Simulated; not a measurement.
Input of the run:

```
crystal:
  lattice:
    - [0.0, 3.3637210358, 3.3623983883]
    - [3.3642653419, 0.0, 3.3623983883]
    - [3.3642653419, 3.3637210358, 0.0]
  atoms:
    - { symbol: Tl, position: [0.0, 0.0, 0.0] }
    - { symbol: Cl, position: [0.5, 0.5, 0.5] }
basis:
  ecutwfc: 500
kpoints:
  mp_grid: { grid: [6, 6, 6] }
  band_path:
    path:
      - [[0.0, 0.0, 0.0], [0.49995955, 4.045e-05, 0.5], [0.74995955, 0.25004045, 0.5], [0.49995955, 0.50004045, 0.5], [0.0, 0.0, 0.0], [0.5, 0.5, 0.0], [0.62486119, 0.6249016, 0.24976279]]
      - [[0.37505791, 0.3751793, 0.75023721], [0.0, 0.0, 0.0]]
      - [[0.49995955, 4.045e-05, 0.5], [0.4999393, 0.25029791, 0.75023721]]
      - [[0.74974258, 0.50002021, 0.24976279], [0.5, 0.5, 0.0]]
    npoints: 14
hamiltonian:
  xc: r2scan
scf:
  occupations: { method: gaussian, width: 0.02 }
  n_extra_bands: 6
output:
  forces: true
  stress: true
  eigenvalues: true
  populations: true
  dos: { projected: true, de: 0.02, nscf_kmesh: { grid: [9, 9, 9] } }
  bader: true
  write_density: true
  write_potential: true
  elf: true
  volumetric_format: npy
```

Launched with:
```bash
dft run input.yaml --threads 1 --pin off --max-ram 2048MiB --backend cpu --events-out ev --progress --plain --runs-dir out
```

Predict the main features of the band structure and density of states. The path is Γ–X–P–N–Γ–M–S|S0–Γ|X–R|G–M.

The bands leave a gap. The gap along this path is 3.12 eV and direct: both edges lie at N. The top valence level at N is a single band, not degenerate (spin aside). The top valence band spans 1.6 eV and the lowest conduction band 4.0 eV. The direct gaps are 6.91 eV at M, 5.66 eV at P and 6.90 eV at X.

The structure is an invented one, so it need not be a known or stable phase. Spin-orbit coupling is left out, which matters for Tl.

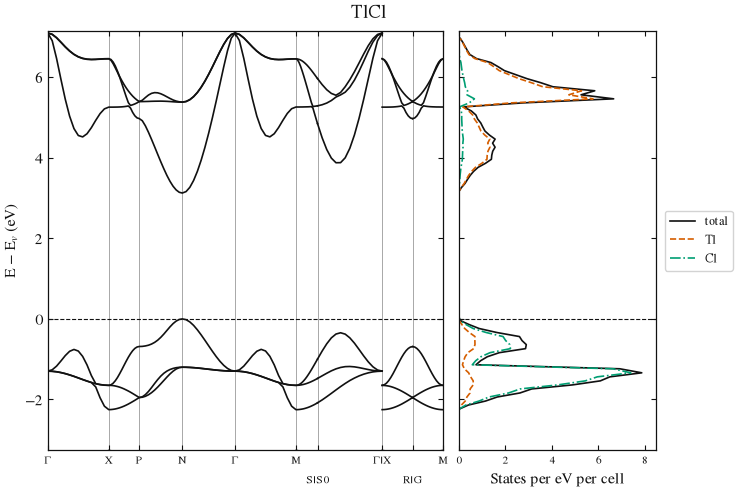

Band structure and density of states. Energies are counted from the top of the valence band. The partial curves are projected on Löwdin-orthogonalised atomic shells.

Cost: the r2SCAN single point behind this (2 atoms in its input) took 31 s of wall time on one thread of Arm Neoverse V1, with a peak memory of 0.56 GiB. The host was shared, and the program was a development build.
